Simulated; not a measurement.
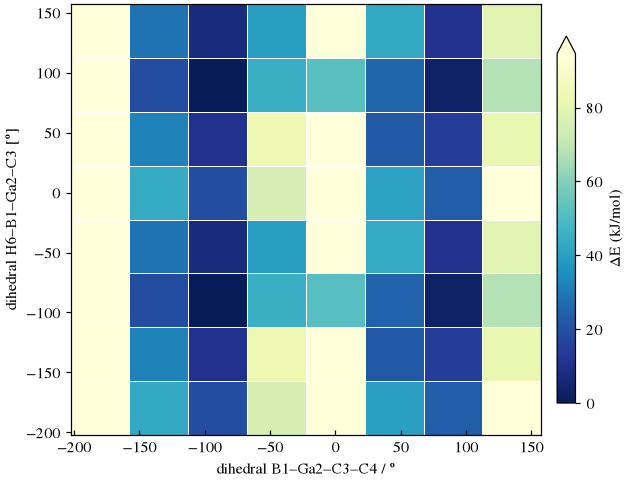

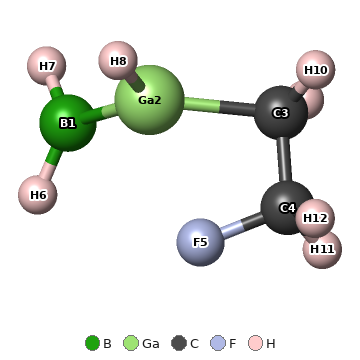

Energy landscape of C₂H₇BFGa, SMILES [BH2][GaH][CH2]CF. 
- The first coordinate is: dihedral B1–Ga2–C3–C4; the second: dihedral H6–B1–Ga2–C3.
- Nothing is relaxed (all other coordinates rigid).
- The grid has 8 × 8 points.
- Energies are in kJ/mol, from the lowest grid point.
- Energies and slopes of some neighbouring points disagree (a jump in structure or state, or too coarse a mesh).
- All numbers below come from RKS PBE0-D4/def2-SVP.

In the figure: one coloured cell a grid point, one colour for all values above the top of the scale. The second picture is the structure at the lowest point.

Q: What does the map say about the system?

A: The lowest grid point is at dihedral B1–Ga2–C3–C4 = −90°, dihedral H6–B1–Ga2–C3 = 90°. The same energy is found at dihedral B1–Ga2–C3–C4 = −90°, dihedral H6–B1–Ga2–C3 = −90°. Some other grid points that lie below all their computed neighbours, which need not make them true minima: dihedral B1–Ga2–C3–C4 = 90°, dihedral H6–B1–Ga2–C3 = −90° (2.8 kJ/mol higher); dihedral B1–Ga2–C3–C4 = 90°, dihedral H6–B1–Ga2–C3 = 90° (2.9 kJ/mol higher). The highest grid point, dihedral B1–Ga2–C3–C4 = 0°, dihedral H6–B1–Ga2–C3 = 0°, lies 205 kJ/mol above the lowest.

Grid values (kJ/mol):

```csv
"dihedral H6–B1–Ga2–C3 ↓, dihedral B1–Ga2–C3–C4 →",−180,−135,−90,−45,0,45,90,135
135,122,29,7,40,122,43,11,79
90,112,19,0,45,52,25,3,68
45,128,32,11,83,101,23,15,82
0,141,43,19,75,205,40,24,95
−45,122,29,7,40,123,43,11,79
−90,112,19,0,45,52,25,3,68
−135,128,32,11,83,101,22,15,82
−180,141,43,19,75,203,40,24,95
```

The whole map (64 points run) took 15 min on 1 thread of Arm Neoverse V1 (shared host).
